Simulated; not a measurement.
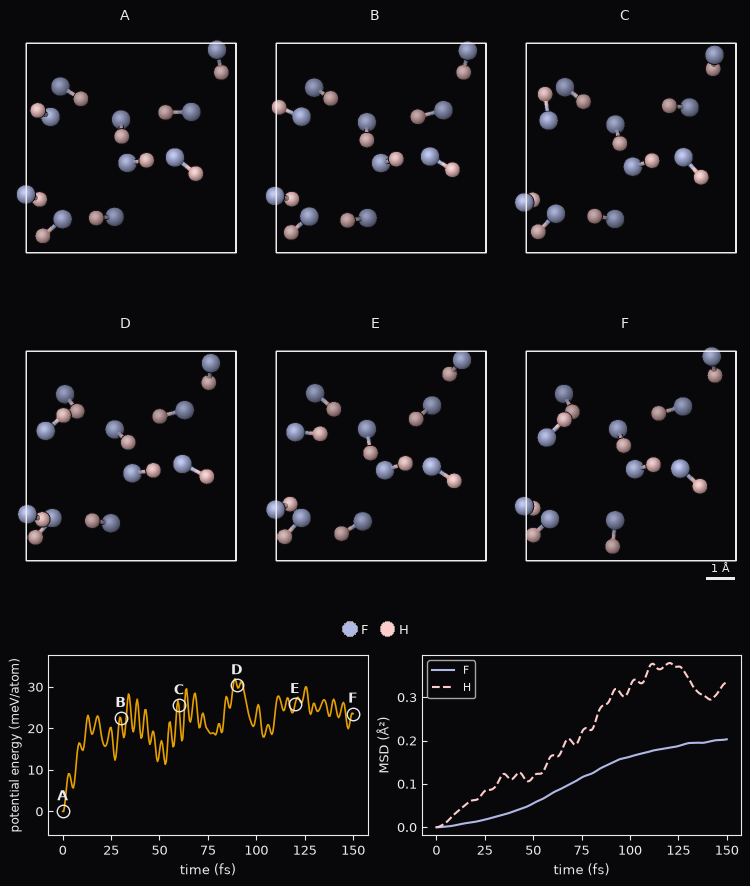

First-principles dynamics of a periodic cell with 10 HF at 0.752 g/cm³, 150 fs long. Frames (A at 0 fs, B at 30 fs, C at 60 fs, D at 90 fs, E at 120 fs, F at 150 fs) and the history of the run. A ball-and-stick model of the simulation cell, seen along the b axis. Atoms that leave the cell re-enter on the other side.

These are results of an electronic-structure code, DFT PBE, scalar-relativistic, plane waves, PAW, not measurements. Settings: plane-wave cutoff 420 eV; k-point mesh 1 × 1 × 1; Fermi-Dirac smearing 0.02 eV; low-accuracy preset; Langevin thermostat (NVT); set temperature 300 K; time step 0.5 fs; friction 0.02 per fs.

### Describe the run.

Root-mean-square distances from the starting positions over the second half, with the common drift of all atoms taken out: H 0.57 Å, F 0.41 Å. The heavy atoms stay within a fraction of a molecule's size of their starting places; so short a run doesn't tell a liquid from a solid. The mean temperature in the second half is 313 K (standard deviation 51 K). The potential energy in the second half lies on average 24.4 meV per atom above the first frame.

Limits of the set-up: the program's low-accuracy preset was used; the periodic images lie only 7.6 Å apart, so the values are limited by the cell's size.

Time and hardware: a run of the PBE dynamics calculation behind this (20 atoms in its input) took 8.1 min of wall time on one thread of Arm Neoverse V2. Launch command: `dft run input.yaml --threads 1 --pin off --max-ram 3072MiB --backend cpu --events-out ev --progress --plain --runs-dir out`. The host was shared with other jobs. The program was a development build.
